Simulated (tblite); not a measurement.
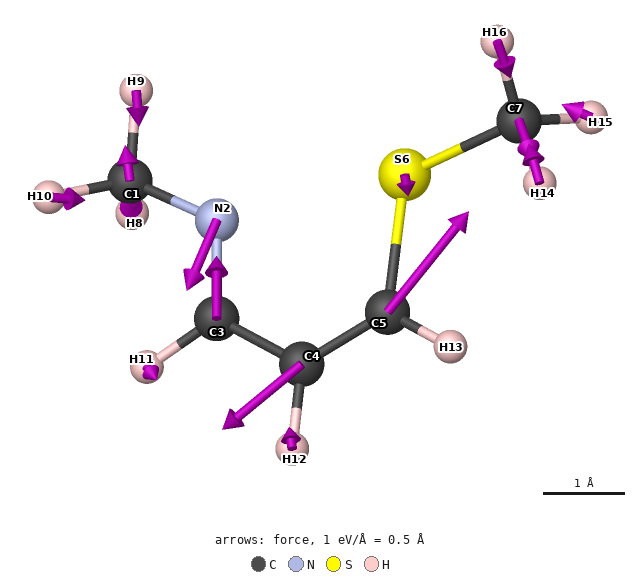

Starting geometry of C₅H₉NS (charge +1, multiplicity 2) with the computed forces as purple arrows. Style: ball-and-stick. Shown from a free direction.

Level of theory: GFN2-xTB geometry optimisation, gas phase in tblite. 

Is this structure relaxed? If not, where do the atoms go?

Answer. It isn't relaxed: the largest force vector, on C5, is 3.24 eV/Å. The final displacements have little in common with the starting forces (cosine between the two patterns 0.18). The energy falls by 69.6 kJ/mol in 123 geometry steps. The atom that moves furthest after the best rigid fit is H8 (1.33 Å). Largest moves by element: H 1.33 Å, S 0.55 Å, C 0.46 Å, N 0.27 Å. Near-neighbour distances that change, for instance: N2–S6 2.663 → 2.270 Å, C5–S6 1.791 → 1.731 Å, C7–H14 1.125 → 1.085 Å, C4–C5 1.310 → 1.347 Å. Among the angles between lasting bonds that change: C1–N2–C3 120.9° → 131.3°, C5–S6–C7 107.5° → 99.4°, C3–C4–C5 124.9° → 117.2°. Among other motions, groups turn about C1–N2 by about 55°, S6–C7 by about 35°, C5–S6 by about 20°. The run took 0.76 s on 1 thread of Arm Neoverse V1, with other jobs on the host.
